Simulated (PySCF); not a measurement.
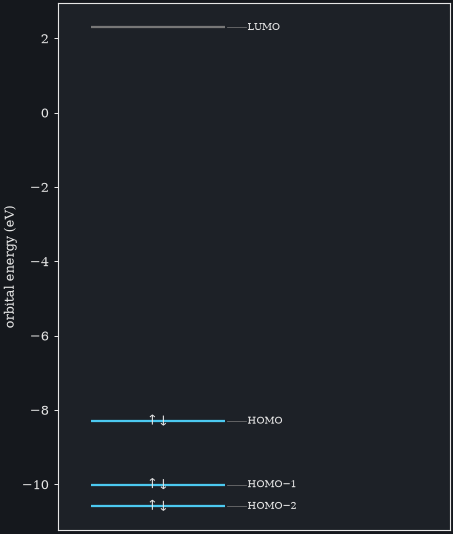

Kohn-Sham orbital energies near the frontier, ωB97X-D/def2-SVPD with PySCF 2.14.0, at a PBE0-D3(BJ)/def2-SVP geometry (no frequency check), isolated molecule; empty levels in grey, levels within 0.03 eV side by side.

### Which molecule has this level scheme?
A. C₆H₁₀O (cyclohexanone), SMILES O=C1CCCCC1
B. CH₅BO, SMILES BOC
C. C₆H₄ClNO₂, SMILES O=[N+]([O-])c1ccc(Cl)cc1
D. C₄H₁₁NSi, SMILES C[Si@H]1CCCN1

Option D. HOMO −8.30 eV, LUMO 2.30 eV, separation 10.59 eV.

Caveats: one conformer of a flexible molecule; empty levels above zero depend strongly on the basis.

Cost: 4 timed runs behind this (TDDFT wB97X-D/def2-SVPD; inputs of 8 to 17 atoms) took 18 s to 6 min of wall time each, on one thread (processor not recorded).
